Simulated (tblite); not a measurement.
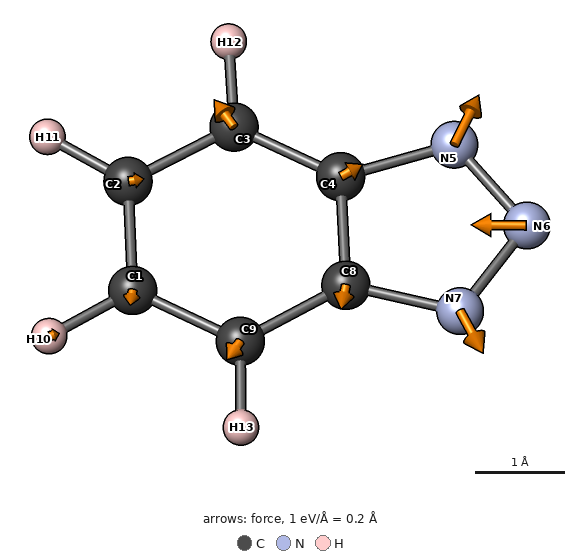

Starting geometry of C6H4N3 (charge −1) with the computed forces as orange arrows. A ball-and-stick model, seen at a tilt.

Method: tblite 0.8.0, GFN2-xTB geometry optimisation, gas phase. 

**What follows when this structure is relaxed?**

It isn't relaxed: the largest force vector, on N5, is 3.54 eV/Å. The final displacements follow the starting forces only in part (cosine between the two patterns 0.68). The atom that moves furthest after the best rigid fit is H12 (0.086 Å). Largest moves by element: H 0.086 Å, N 0.081 Å, C 0.080 Å. Near-neighbour distances that change, for instance: C4–C8 1.382 → 1.437 Å, C3–C4 1.365 → 1.394 Å, C1–H10 1.108 → 1.086 Å, C1–C2 1.386 → 1.404 Å. Among the angles between lasting bonds that change: N5–N6–N7 106.1° → 113.8°, C4–N5–N6 112.2° → 106.7°, C1–C2–H11 124.0° → 118.5°. The energy falls by 10.9 kcal/mol in 14 geometry steps.

The GFN2-xTB geometry optimisation behind this (13 atoms in its input) took 0.08 s (wall time) on one thread of Arm Neoverse V1, with a peak memory of 0.18 GiB. The host was shared, so the time is rough.
